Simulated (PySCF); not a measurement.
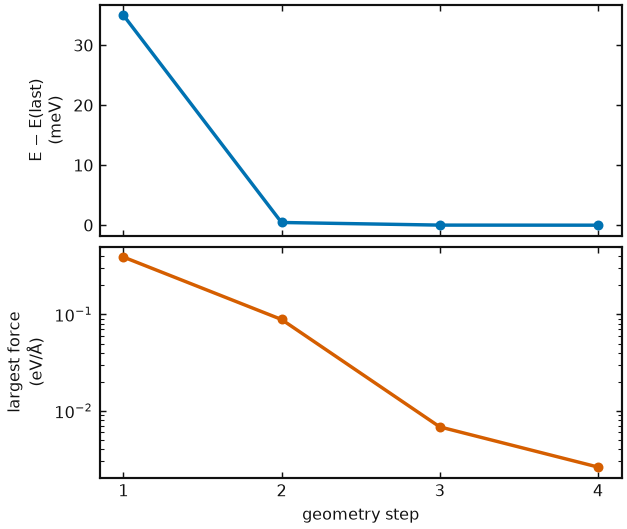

History of a geometry optimisation.

- system: Norbornane (SMILES C1C[C@H]2CC[C@@H]1C2)
- method: PBE0-D3(BJ)/def2-SVP, geometry optimisation in PySCF

> How did the optimisation end?

The optimisation met its thresholds at geometry 4, counting the start as the first. The energy fell by about 35 meV from the first step to the last. The largest force goes from about 0.39 eV/Å at the start to 2.6 × 10⁻³ eV/Å at the end.

The PBE0-D3(BJ)/def2-SVP geometry optimisation behind this (19 atoms in its input) took 59 s on one thread (processor not recorded).
